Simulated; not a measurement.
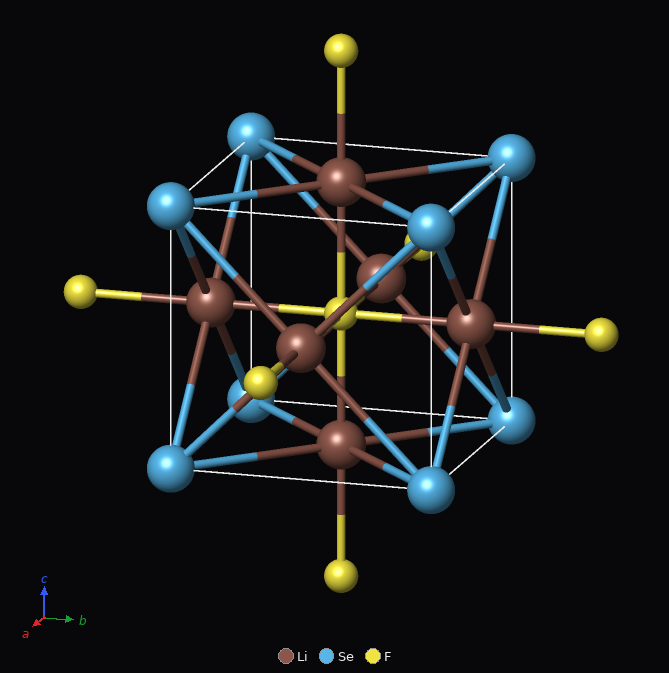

The crystal in a ball-and-stick representation, seen slightly off an axis. The box is the simulation cell; atoms on or close to its faces, edges and corners are drawn wherever they repeat. Some neighbours outside the box are added.

```yaml
crystal:
  lattice:
    - [3.99627, 0.00000, 0.00000]
    - [0.00000, 3.99627, 0.00000]
    - [0.00000, 0.00000, 3.99627]
  atoms:
    - { symbol: Li, position: [0.50000, 0.00000, 0.50000] }
    - { symbol: Li, position: [0.50000, 0.50000, 0.00000] }
    - { symbol: Li, position: [0.00000, 0.50000, 0.50000] }
    - { symbol: Se, position: [0.00000, 0.00000, 0.00000] }
    - { symbol: F, position: [0.50000, 0.50000, 0.50000] }
```

Setup: DFT PBE, scalar-relativistic, plane waves, PAW; wavefunction cutoff 420 eV, k-grid 6×6×6, Gaussian smearing of 0.02 eV, no spin polarisation.

> What are the atomic charges by Bader's partition?

Li +0.88 e; Se -1.67 e; F -0.98 e.

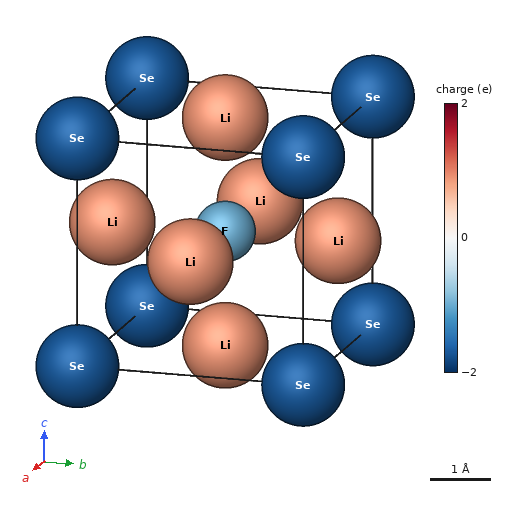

The atoms coloured by those charges.

The structure comes from a structure type filled with these elements by a generator (whether the compound takes this form wasn't checked). Earlier steps of the study may have refined or changed the cell and positions. The program was used for an electronic-structure calculation on it.

The PBE single point behind this (5 atoms in its input) took 21 s on one thread of AMD EPYC 9R14 (Zen 4), with a peak memory of 0.42 GiB. Launch command: `dft run input.yaml --threads 1 --pin off --max-ram 2048MiB --backend cpu --events-out ev --progress --plain --runs-dir out`. The host was shared, and the program was a development build.
